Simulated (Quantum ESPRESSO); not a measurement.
# Electron bands of MoSe₂

A single layer of MoSe₂ with a hexagonal cell, 3.3 Å from its lowest to its highest nuclei, a = 3.321 Å in the plane. These bands were calculated in Quantum ESPRESSO with the PBE functional (a plane-wave cutoff of 1415 eV). Dots are the computed points. Zero is the top of the valence band.

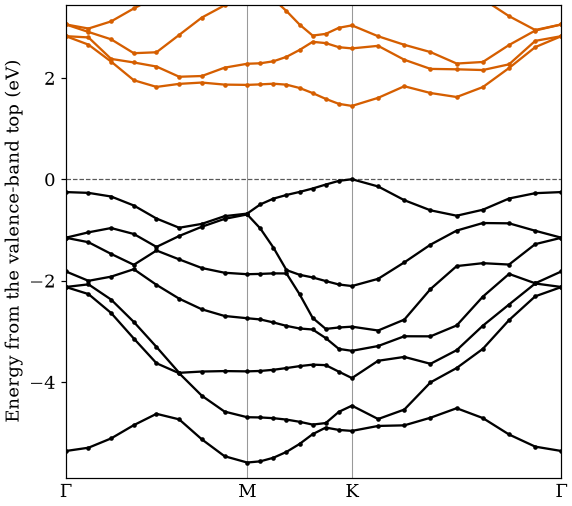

**Where on the path is the highest filled state?** At K.

**Where does the lowest empty state lie?** At K.

**Is the gap on this path direct, and how large is it?** Direct, 1.45 eV.

Gaps from PBE tend to fall short of measured ones, often by a third or more. The run leaves out spin–orbit coupling, which splits some of these bands by up to a few tenths of an eV.

Measured cost of this study's runs, whether or not they are used above (Quantum ESPRESSO's pw.x, PBE, MoSe2, 3 atoms, cutoff 104 Ry), all on 4 MPI ranks of Arm Neoverse N1, shared host:

| run | k-mesh | wall time |
| --- | --- | --- |
| SCF | 12×12×1 | 2.3 min |
| bands at fixed density | – | 38 s |

Each time is that of one step. Some steps read the files of earlier runs, which need not all be listed here.

[This study's Quantum ESPRESSO runs used version 7.5.]
